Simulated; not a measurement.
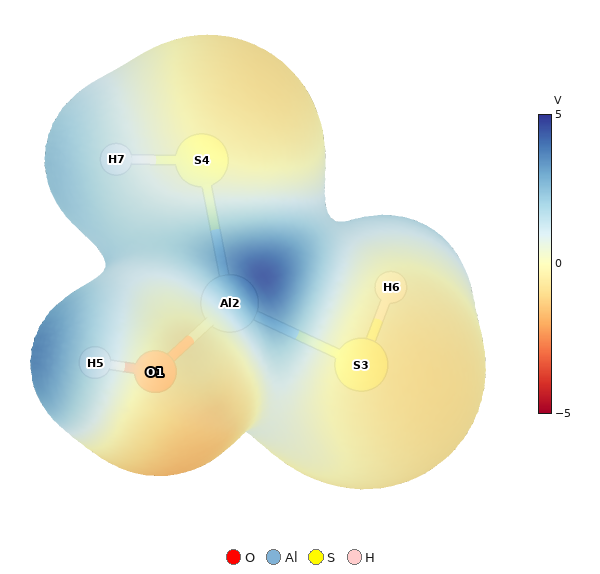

*AlH₃OS₂. The electrostatic potential painted on the density surface at 0.004 e/bohr³, seen at a tilt; the colour scale runs from red (negative) to blue (positive).*

Theory: RKS r2SCANh-D4/def2-SVP.

Input file:

```
crystal:
  periodic: [false, false, false]
  atoms:
    - { symbol: O, position_ang: [-1.9435, 0.0267, 0.2748] }
    - { symbol: Al, position_ang: [-0.2604, -0.4973, 0.0797] }
    - { symbol: S, position_ang: [1.054, -0.6333, 1.8868] }
    - { symbol: S, position_ang: [0.626, -1.0173, -1.9721] }
    - { symbol: H, position_ang: [-1.9408, 1.0476, 0.1386] }
    - { symbol: H, position_ang: [1.5218, 0.7097, 1.74] }
    - { symbol: H, position_ang: [-0.87389, -0.61213, -1.32815] }
basis:
  gaussian: { orbitals: def2-SVP }
hamiltonian:
  xc: r2scanh
  dispersion: d4
relax:
  f_tol: 0.02
  max_steps: 50
output:
  orbitals: {}
```

Run with:

```sh
dft run input.yaml --threads 2 --pin off --max-ram 3072MiB --backend cpu --events-out ev --progress --plain --runs-dir out
```

The fields are those of the relaxed geometry.

Where is the surface potential most negative and most positive?

Answer. The most negative region (about −1.6 V, or −37 kcal/mol for a unit charge) lies over O1, the most positive (about +4.3 V, or +99 kcal/mol for a unit charge) over Al2. O1 is a likely acceptor of a hydrogen bond.

Timing: the r2SCANh-D4/def2-SVP relaxation behind this (7 atoms in its input) took 22 s of wall time on 2 threads of Intel Xeon 6975P-C (Granite Rapids), with a peak memory of 0.21 GiB. The host was shared with other jobs. The program was a development build.
